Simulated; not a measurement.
**C$_{5}$H$_{11}$CoP$_{2}$ (CoCp(PH3)2) (triplet): density, localisation and related maps**

```xyz
19

Co   -0.0108    0.2847   -0.2650
C    -1.1808    0.2441    1.6304
C    -0.0781    1.1370    1.7362
C     1.1236    0.3798    1.6488
C     0.7604   -0.9757    1.4232
C    -0.6578   -1.0592    1.4112
H    -2.2337    0.5138    1.7092
H    -0.1429    2.2089    1.9262
H     2.1362    0.7708    1.7448
H     1.4471   -1.8153    1.3161
H    -1.2394   -1.9735    1.2938
P     1.7809    0.1636   -1.6284
H     2.9934   -0.3235   -1.0629
H     2.3663    1.3273   -2.2196
H     1.8652   -0.6089   -2.8294
P    -1.7679   -0.0023   -1.6489
H    -1.7650   -0.7452   -2.8716
H    -2.4749    1.1074   -2.2105
H    -2.9216   -0.6339   -1.1037
```

Geometry: PBE0-D4/def2-SVP.

Method: UKS PBE0-D4/def2-TZVP.

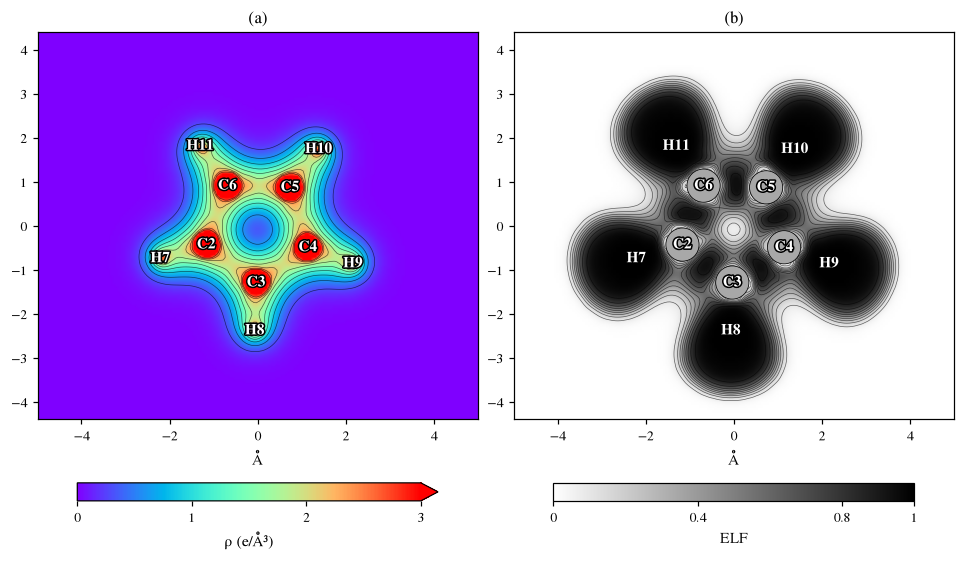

Figure 1. (a) electron density; (b) electron localisation function on the plane of atoms C2, C6 and C5. Grey discs cover the atomic cores in the ELF map.

> Interpret the plot.

The section cuts through C and H sites. C–C (1.42 Å): ρ is about 2 e/Å³ halfway; the ELF peaks at about 0.95 between the atoms (localised, covalent bonding). C–H (1.09 Å): ρ at the midpoint is about 2 e/Å³; the ELF climbs to about 1 towards the hydrogen, as it does in any bond to H (an ordinary covalent bond to hydrogen).

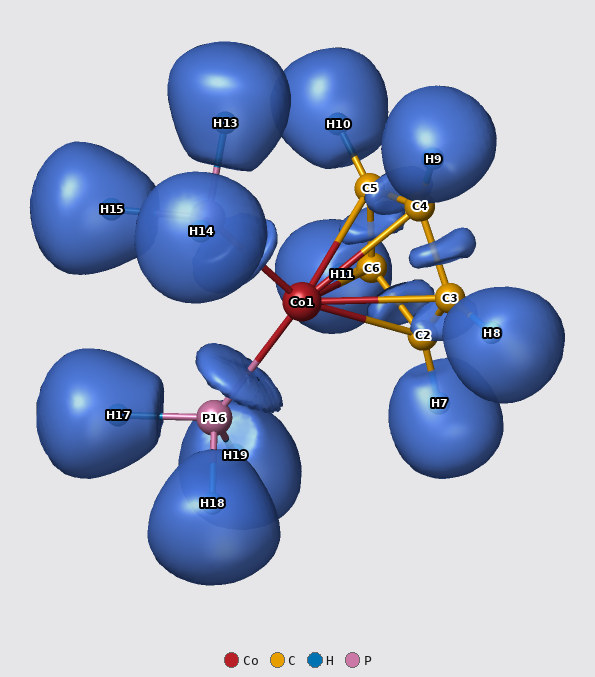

Figure 2. Isosurface of the ELF at 0.85 (blue), seen at a tilt. Only the valence region is drawn (cores and ρ < 0.01 e/Å³ removed).

> Describe the localisation domains.

The ELF exceeds this value in five regions between bonded C–C atoms (shared pairs), eleven regions around hydrogen nuclei and two lobes of the valence shell of P pointing towards Co (polar bonds).


 C–Co (2.18 Å): the ELF peaks at about 0.70 in the valence shell of C, 0.7 Å from its nucleus, and is about 0.20 at the midpoint.

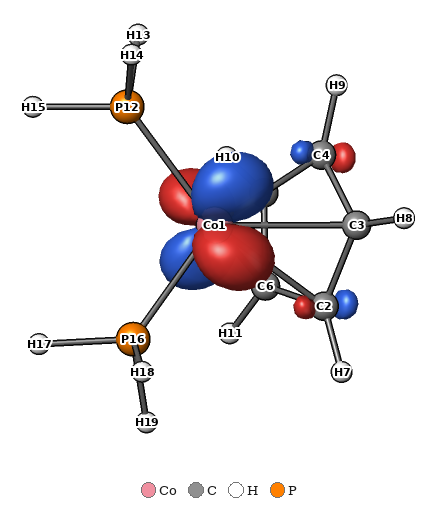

Figure 3. The HOMO−1 (β) at ±0.2 Å⁻³ᐟ² (red and blue are the two phases), seen at a tilt.

> Describe this orbital and give its energy.

Its weight (Hirshfeld) is mainly on Co1 (about 75 %). Its energy is −5.61 eV.

Timing: the PBE0-D4/def2-TZVP single point behind this (19 atoms in its input) needed 50 s (wall time) on 4 threads of Arm Neoverse V1. Launch command: `dft run in.yaml --threads 4 --pin off --events-out ev --progress --plain --max-ram 4787MiB`. The host was shared, so the time is rough. The program was a development build.
